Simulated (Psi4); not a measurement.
**Run report: BClF$_{2}$, energy and gradient calculation**

The run: energy and gradient calculation of BClF$_{2}$. Method and program: B3LYP/def2-SVP, RKS (Psi4 1.11).

The geometry comes from this level: PBE0-D4/def2-TZVP.

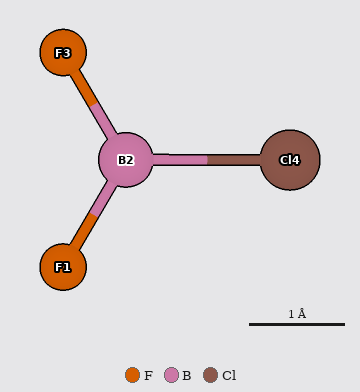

*The structure (ball-and-stick view, seen on its broad side; atoms are numbered from 1 in the order of the input).*

Bond lengths as drawn: B–Cl 1.74 Å and B–F 1.31 Å.

**Input file (bclf2.inp)**
```
memory 1.6 GB

molecule {
  0 1
  F     -0.173700    -1.254300    -0.546300
  B     -0.067100    -0.041300    -0.062000
  F     -1.011600     0.830100    -0.317700
  Cl     1.307900     0.405300     0.905700
  symmetry c1
}

set {
  basis    def2-SVP
  scf_type df
  guess    sap
}

energy_value = gradient("b3lyp")
```

Hardware: 1 thread of AMD EPYC 7571, 16 GiB of memory available, shared host.

Launch command:
```bash
psi4 bclf2.inp bclf2.out -n 1
```

**Output**
```
Psi4 1.11 release

gradient() will perform analytic gradient computation.

   => Loading Basis Set <=

    Name: DEF2-SVP
    Role: ORBITAL
    Keyword: BASIS

         ---------------------------------------------------------
                                   SCF
                              RKS Reference
                        1 Threads,   1525 MiB Core
         ---------------------------------------------------------

  ==> Geometry <==

    Molecular point group: c1
    Full point group: C1

    Geometry (in Angstrom), charge = 0, multiplicity = 1:

       Center              X                  Y                   Z               Mass
    ------------   -----------------  -----------------  -----------------  -----------------
         F           -0.441377764839    -1.321689954871    -0.719852828738    18.998403162730
         B           -0.334777764839    -0.108689954871    -0.235552828738    11.009305360000
         F           -1.279277764839     0.762710045129    -0.491252828738    18.998403162730
         CL           1.040222235161     0.337910045129     0.732147171262    34.968852682000

  Running in c1 symmetry.

  Rotational constants: A =      0.34803  B =      0.15670  C =      0.10805 [cm^-1]
  Rotational constants: A =  10433.74377  B =   4697.87926  C =   3239.33978 [MHz]
  Nuclear repulsion =  142.136300753478139

  Charge       = 0
  Multiplicity = 1
  Electrons    = 40
  Nalpha       = 20
  Nbeta        = 20

  ==> Algorithm <==

  SCF Algorithm Type is DF.
  DIIS enabled.
  MOM disabled.
  Fractional occupation disabled.
  Guess Type is SAP.
  Energy threshold   = 1.00e-08
  Density threshold  = 1.00e-08
  Integral threshold = 1.00e-12

  ==> Primary Basis <==

  Basis Set: DEF2-SVP
    Blend: DEF2-SVP
    Number of shells: 26
    Number of basis functions: 60
    Number of Cartesian functions: 64
    Spherical Harmonics?: true
    Max angular momentum: 2

  ==> DFT Potential <==

   => LibXC <=

    Version 7.1.2

   => Composite Functional: B3LYP <=

    B3LYP Hyb-GGA Exchange-Correlation Functional

    Deriv               =              1
    GGA                 =           TRUE
    Meta                =          FALSE

    Exchange Hybrid     =           TRUE
    MP2 Hybrid          =          FALSE

   => Exchange Functionals <=

    0.0800   Slater exchange
    0.7200         Becke 88

   => Exact (HF) Exchange <=

    0.2000               HF

   => Correlation Functionals <=

    0.1900   Vosko, Wilk & Nusair (VWN5_RPA)
    0.8100   Lee, Yang & Parr

   => LibXC Density Thresholds  <==

    XC_HYB_GGA_XC_B3LYP:  1.00E-15

   => Molecular Quadrature <=

    Radial Scheme          =       TREUTLER
    Pruning Scheme         =           NONE
    Nuclear Scheme         =       TREUTLER

    Blocking Scheme        =         OCTREE
    BS radius alpha        =              1
    Pruning alpha          =              1
    Radial Points          =             75
    Spherical Points       =            302
    Total Points           =          86307
    Total Blocks           =            711
    Max Points             =            256
    Max Functions          =             58
    Weights Tolerance      =       1.00E-15

   => Loading Basis Set <=

    Name: (DEF2-SVP AUX)
    Role: JKFIT
    Keyword: DF_BASIS_SCF

  ==> Integral Setup <==

  DFHelper Memory: AOs need 0.011 GiB; user supplied 0.996 GiB.
  SCF_SUBTYPE=INCORE selected. In-core MEM_DF algorithm will be used.
  Using in-core AOs.

  ==> MemDFJK: Density-Fitted J/K Matrices <==

    J tasked:                   Yes
    K tasked:                   Yes
    wK tasked:                   No
    Memory [MiB]:              1020
    Algorithm:                 Core
    Schwarz Cutoff:           1E-12
    Mask sparsity (%):       1.5000
    Fitting Condition:        1E-10

   => Auxiliary Basis Set <=

  Basis Set: (DEF2-SVP AUX)
    Blend: DEF2-UNIVERSAL-JKFIT
    Number of shells: 113
    Number of basis functions: 357
    Number of Cartesian functions: 430
    Spherical Harmonics?: true
    Max angular momentum: 4

  Cached 100.0% of DFT collocation blocks in 0.121 [GiB].

  Minimum eigenvalue in the overlap matrix is 2.0254840355E-02.
  Reciprocal condition number of the overlap matrix is 5.6900232694E-03.
    Using symmetric orthogonalization.

  ==> Pre-Iterations <==

  ==> SAP guess <==

   => Molecular Quadrature <=

    Radial Scheme          =       TREUTLER
    Pruning Scheme         =           NONE
    Nuclear Scheme         =       TREUTLER

    Blocking Scheme        =         OCTREE
    BS radius alpha        =              1
    Pruning alpha          =              1
    Radial Points          =             75
    Spherical Points       =            302
    Total Points           =          86306
    Total Blocks           =            711
    Max Points             =            256
    Max Functions          =             58
    Weights Tolerance      =       1.00E-15

   -------------------------------------------------------
    Irrep   Nso     Nmo     Nalpha   Nbeta   Ndocc  Nsocc
   -------------------------------------------------------
     A         60      60      20      20      20       0
   -------------------------------------------------------
    Total      60      60      20      20      20       0
   -------------------------------------------------------

  ==> Iterations <==

                           Total Energy        Delta E     RMS |[F,P]|

   @DF-RKS iter   1:  -683.97395802146309   -6.83974e+02   1.82478e-02 DIIS/ADIIS
   @DF-RKS iter   2:  -684.00634945224590   -3.23914e-02   1.79487e-02 DIIS/ADIIS
   @DF-RKS iter   3:  -684.59105826367863   -5.84709e-01   2.08961e-03 DIIS/ADIIS
   @DF-RKS iter   4:  -684.59328869495675   -2.23043e-03   1.89900e-03 DIIS/ADIIS
   @DF-RKS iter   5:  -684.59744874627938   -4.16005e-03   2.54196e-04 DIIS/ADIIS
   @DF-RKS iter   6:  -684.59753294893983   -8.42027e-05   3.17750e-05 DIIS
   @DF-RKS iter   7:  -684.59753514257170   -2.19363e-06   5.94127e-06 DIIS
   @DF-RKS iter   8:  -684.59753520297852   -6.04068e-08   1.57596e-06 DIIS
   @DF-RKS iter   9:  -684.59753520762843   -4.64991e-09   2.09780e-07 DIIS
   @DF-RKS iter  10:  -684.59753520771176   -8.33325e-11   2.67941e-08 DIIS
   @DF-RKS iter  11:  -684.59753520771221   -4.54747e-13   2.45670e-08 DIIS
   @DF-RKS iter  12:  -684.59753520771233   -1.13687e-13   7.89938e-10 DIIS
  Energy and wave function converged.

  ==> Post-Iterations <==

   Electrons on quadrature grid:
      Ntotal   =   40.0000065140 ; deviation = 6.514e-06

    Orbital Energies [Eh]
    ---------------------

    Doubly Occupied:

       1A   -101.524036     2A    -24.724425     3A    -24.724348
       4A     -9.479950     5A     -7.246451     6A     -7.240793
       7A     -7.239159     8A     -6.918673     9A     -1.244045
      10A     -1.215188    11A     -0.860715    12A     -0.596589
      13A     -0.561835    14A     -0.525027    15A     -0.518471
      16A     -0.458628    17A     -0.446857    18A     -0.424077
      19A     -0.357671    20A     -0.343206

    Virtual:

      21A     -0.004461    22A      0.053901    23A      0.167894
      24A      0.168525    25A      0.200254    26A      0.253454
      27A      0.401922    28A      0.415625    29A      0.606356
      30A      0.656367    31A      0.739573    32A      0.741752
      33A      0.746894    34A      0.770206    35A      0.887127
      36A      0.910040    37A      1.046256    38A      1.068307
      39A      1.166967    40A      1.189390    41A      1.210738
      42A      1.242631    43A      1.285092    44A      1.304710
      45A      1.326322    46A      1.457801    47A      1.510849
      48A      1.513077    49A      1.685641    50A      1.836269
      51A      3.012216    52A      3.017932    53A      3.027191
      54A      3.062093    55A      3.183789    56A      3.256404
      57A      3.381369    58A      3.615809    59A      3.752092
      60A      3.849227

    Final Occupation by Irrep:
              A
    DOCC [    20 ]
    NA   [    20 ]
    NB   [    20 ]

  @DF-RKS Final Energy:  -684.59753520771233

   => Energetics <=

    Nuclear Repulsion Energy =            142.1363007534781389
    One-Electron Energy =               -1229.4653425672249796
    Two-Electron Energy =                 445.7460063478842471
    DFT Exchange-Correlation Energy =     -43.0144997418496402
    Empirical Dispersion Energy =           0.0000000000000000
    VV10 Nonlocal Energy =                  0.0000000000000000
    Total Energy =                       -684.5975352077122125

Computation Completed

Properties will be evaluated at   0.000000,   0.000000,   0.000000 [a0]

Properties computed using the SCF density matrix

 Multipole Moments:

 ------------------------------------------------------------------------------------
     Multipole            Electronic (a.u.)      Nuclear  (a.u.)        Total (a.u.)
 ------------------------------------------------------------------------------------

 L = 1.  Multiply by 2.5417464519 to convert [e a0] to [Debye]
 Dipole X            :         -0.9092088            0.9901965            0.0809877
 Dipole Y            :         -0.2950156            0.3216348            0.0266192
 Dipole Z            :         -0.6397082            0.6969061            0.0571980
 Magnitude           :                                                    0.1026606

 ------------------------------------------------------------------------------------

	total time  =          5 seconds =       0.08 minutes

         ------------------------------------------------------------
                                   SCF GRAD
         ------------------------------------------------------------

  ==> Geometry <==

    Molecular point group: c1
    Full point group: C1

    Geometry (in Angstrom), charge = 0, multiplicity = 1:

       Center              X                  Y                   Z               Mass
    ------------   -----------------  -----------------  -----------------  -----------------
         F           -0.441377764839    -1.321689954871    -0.719852828738    18.998403162730
         B           -0.334777764839    -0.108689954871    -0.235552828738    11.009305360000
         F           -1.279277764839     0.762710045129    -0.491252828738    18.998403162730
         CL           1.040222235161     0.337910045129     0.732147171262    34.968852682000

  Nuclear repulsion =  142.136300753478110

  ==> Basis Set <==

  Basis Set: DEF2-SVP
    Blend: DEF2-SVP
    Number of shells: 26
    Number of basis functions: 60
    Number of Cartesian functions: 64
    Spherical Harmonics?: true
    Max angular momentum: 2

  ==> DFJKGrad: Density-Fitted SCF Gradients <==

    Gradient:                    1
    J tasked:                  Yes
    K tasked:                  Yes
    wK tasked:                  No
    Integrals threads:           1
    Memory [MiB]:             1144
    Schwarz Cutoff:          1E-12
    Fitting Condition:       1E-10

   => Auxiliary Basis Set <=

  Basis Set: (DEF2-SVP AUX)
    Blend: DEF2-UNIVERSAL-JKFIT
    Number of shells: 113
    Number of basis functions: 357
    Number of Cartesian functions: 430
    Spherical Harmonics?: true
    Max angular momentum: 4

  ==> DFT Potential <==

   => LibXC <=

    Version 7.1.2

   => Composite Functional: B3LYP <=

    B3LYP Hyb-GGA Exchange-Correlation Functional

    Deriv               =              1
    GGA                 =           TRUE
    Meta                =          FALSE

    Exchange Hybrid     =           TRUE
    MP2 Hybrid          =          FALSE

   => Exchange Functionals <=

    0.0800   Slater exchange
    0.7200         Becke 88

   => Exact (HF) Exchange <=

    0.2000               HF

   => Correlation Functionals <=

    0.1900   Vosko, Wilk & Nusair (VWN5_RPA)
    0.8100   Lee, Yang & Parr

   => LibXC Density Thresholds  <==

    XC_HYB_GGA_XC_B3LYP:  1.00E-15

   => Molecular Quadrature <=

    Radial Scheme          =       TREUTLER
    Pruning Scheme         =           NONE
    Nuclear Scheme         =       TREUTLER

    Blocking Scheme        =         OCTREE
    BS radius alpha        =              1
    Pruning alpha          =              1
    Radial Points          =             75
    Spherical Points       =            302
    Total Points           =          86307
    Total Blocks           =            711
    Max Points             =            256
    Max Functions          =             58
    Weights Tolerance      =       1.00E-15

  -Total Gradient:
     Atom            X                  Y                   Z
    ------   -----------------  -----------------  -----------------
       1        0.000784085012     0.003326258169     0.001612678332
       2        0.001381060560     0.000580749064     0.001033491190
       3        0.003075563069    -0.002205634643     0.001046025850
       4       -0.004859125412    -0.001577850826    -0.003424123211

	total time  =          1 seconds =       0.02 minutes

    Psi4 run time: 0:00:06.72
```

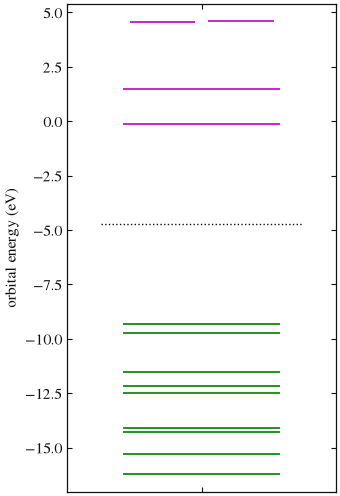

*Orbital energies near the frontier; the dotted line parts filled from empty levels, and levels within 0.02 eV of each other stand side by side.*

Highest filled −9.34 eV, lowest empty −0.12 eV, 9.22 eV apart.

**Summary**

| quantity | value |
| --- | --- |
| outcome | converged |
| total energy | −684.597535 hartree |
| basis functions | 60 |
| largest force | 0.316 eV/Å |
| HOMO | −9.34 eV |
| LUMO | −0.12 eV |
| dipole moment | 0.26 D |
| wall time | 8.7 s |
| peak memory | 0.33 GiB |
